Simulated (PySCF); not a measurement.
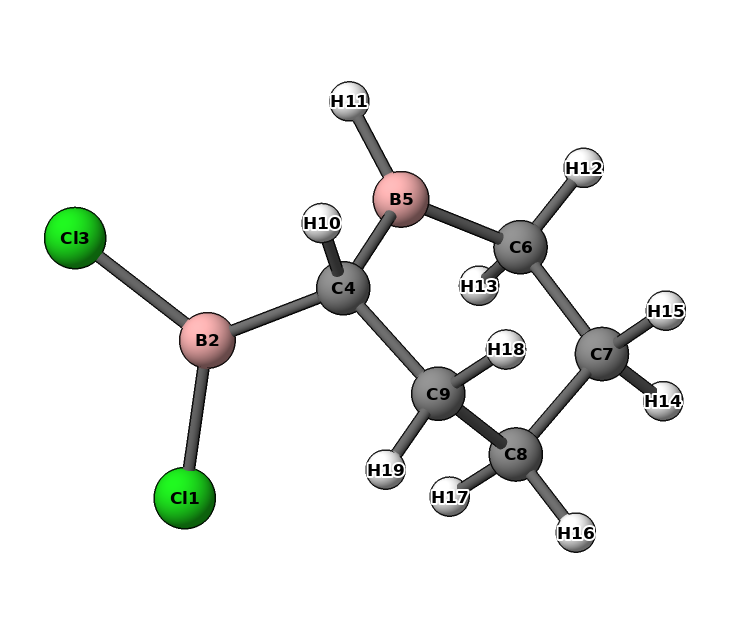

The questions are on isotropic NMR shieldings of the Cl atoms. The geometry was computed by an optimisation with GFN2-xTB. No frequency run is at hand to confirm it as a minimum. Level of theory: GIAO PBE0/pcSseg-1 NMR shielding, non-relativistic, gas phase (PySCF 2.14.0).

List the isotropic NMR shieldings of the Cl atoms.

```
atom  σ (ppm)
 Cl1    671.1
 Cl3    657.4
```

The geometry is semi-empirical. Around B such bond lengths and angles can be off by a tenth of an ångström or more and by several degrees, and values that hang on the shape move with them.

Timing: the PBE0/pcSseg-1 NMR shielding run behind this (19 atoms in its input) needed 86 s of wall time on one thread of Arm Neoverse N1, with a peak memory of 1 GiB. The host was shared with other jobs, which can slow a run.
